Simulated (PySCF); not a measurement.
**C2H4FSi (SMILES C=[C][SiH2]F) (doublet): density, localisation and related maps**

Input

```
{"job": {"kind": "epr", "basis": "pcH-1"}, "charge": 0, "multiplicity": 2}
C      1.718603    -0.309026    -0.100525
C      0.510076     0.132308    -0.195472
Si    -1.282425     0.272966     0.138091
F     -2.018957     0.078597    -1.282820
H      2.542709     0.127745    -0.654629
H      2.014512    -1.148692     0.526616
H     -1.880175    -0.770646     0.968943
H     -1.595286     1.626160     0.575231
```

Run with:

```sh
OMP_NUM_THREADS=1 python probes_run.py task.json out
```

Geometry: GFN2-xTB.

These are results of UKS B3LYP, pcH-1 on C F H Si, non-relativistic, mean-field spin-orbit, GIAO (PySCF), not measurements.

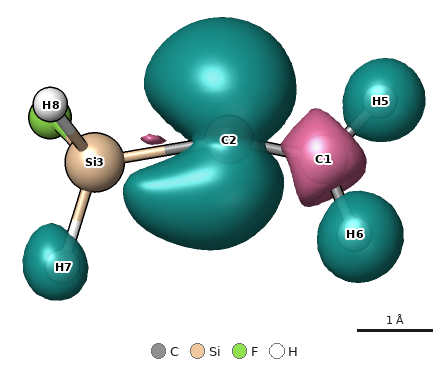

Figure 1. Isosurfaces of the spin density (α minus β) at +0.02 (teal) and −0.02 e/Å³ (pink), seen across its widest extent.

Which atoms carry the spin?

Answer. The unpaired spin (1 electron) lies mostly on C2 (about 0.7) and Si3 (about 0.1), in electrons by Hirshfeld's partition.

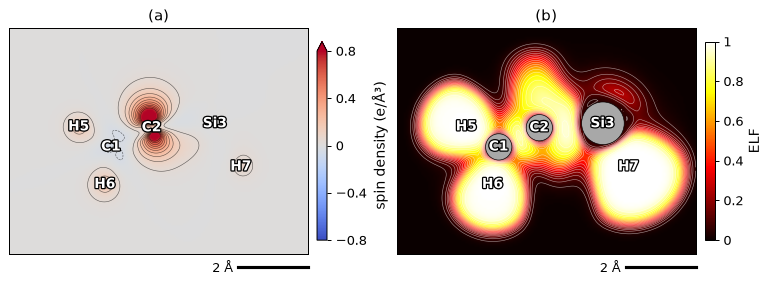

Figure 2. (a) spin density (α minus β); (b) ELF on the plane of atoms H5, C1 and H6. Grey discs cover the atomic cores in the ELF map.

What does the map show?

Answer.
- The plane passes through C, Si and H nuclei.
- C–C (1.29 Å): the ELF peaks at about 0.95 between the atoms: a multiple bond.
- C–Si (1.83 Å): the ELF peaks at about 0.95 between the atoms; a shared electron pair.
- C–H (1.08 Å): the ELF climbs to about 1 towards the hydrogen, as it does in any bond to H (a covalent bond by its length).
- Si–H (1.46 Å): the ELF climbs to about 1 towards the hydrogen.

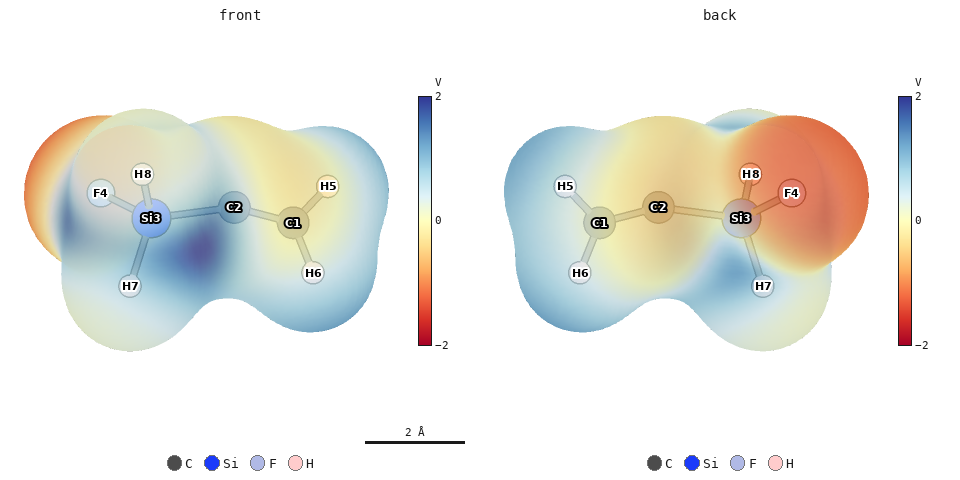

Figure 3. The molecular electrostatic potential painted on the density surface at 0.002 e/bohr³, seen from the front and from behind; red is negative and blue positive.

Which sites attract a positive test charge, and which a negative one?

Answer. A positive charge is drawn to the negative regions and a negative charge to the positive ones. The most negative region (about −1.2 V) lies over F4, the most positive (about +1.9 V) over Si3.

The PySCF run behind this (8 atoms in its input) took 13 s on one thread of Intel Xeon Platinum 8488C, with a peak memory of 0.58 GiB. The host was shared with other jobs.
